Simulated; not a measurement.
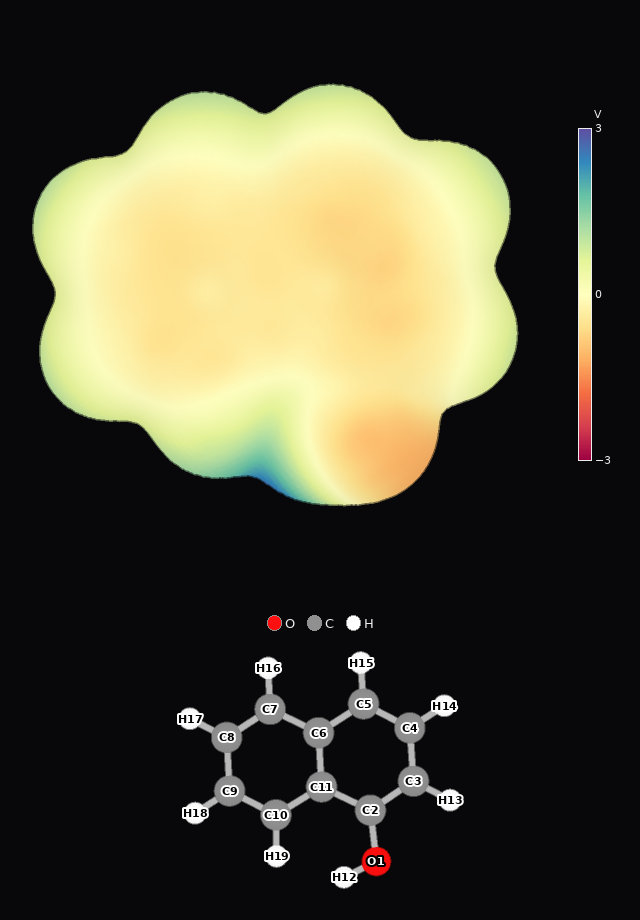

Figure. C10H8O (SMILES Oc1cccc2ccccc12). The electrostatic potential painted on the density surface at 0.002 e/bohr³, seen at a tilt; red is negative and blue positive. The bare structure is drawn below in the same view.

Geometry: PBE0-D4/def2-TZVP.

The calculation used an electronic-structure code, RKS PBE0-D4/def2-TZVPP.

```csv
atom,x (Å),y (Å),z (Å)
O,2.8681,0.2432,0.0161
C,1.6341,0.1420,-0.5307
C,1.5428,0.1430,-1.8985
C,0.2923,0.0400,-2.5250
C,-0.8557,-0.0657,-1.7899
C,-0.7940,-0.0675,-0.3812
C,-1.9590,-0.1738,0.4100
C,-1.8935,-0.1712,1.7750
C,-0.6490,-0.0587,2.4197
C,0.4993,0.0455,1.6837
C,0.4659,0.0413,0.2723
H,2.8056,0.1864,0.9726
H,2.4531,0.2222,-2.4801
H,0.2462,0.0424,-3.6080
H,-1.8218,-0.1481,-2.2742
H,-2.9165,-0.2577,-0.0930
H,-2.7989,-0.2537,2.3649
H,-0.6002,-0.0525,3.5022
H,1.4391,0.1386,2.2206
```

Question: Where is the surface potential most negative and most positive?

Answer: The most negative region (about −1.1 V) lies over O1, the most positive (about +2.6 V) over H12. O1 is a likely acceptor of a hydrogen bond.

The PBE0-D4/def2-TZVPP single point behind this (19 atoms in its input) needed 6.5 s (wall time) on one NVIDIA H100 GPU, with 4 threads of AMD EPYC 7R13. The host and GPU were shared, so the time is rough. The program was a development build.
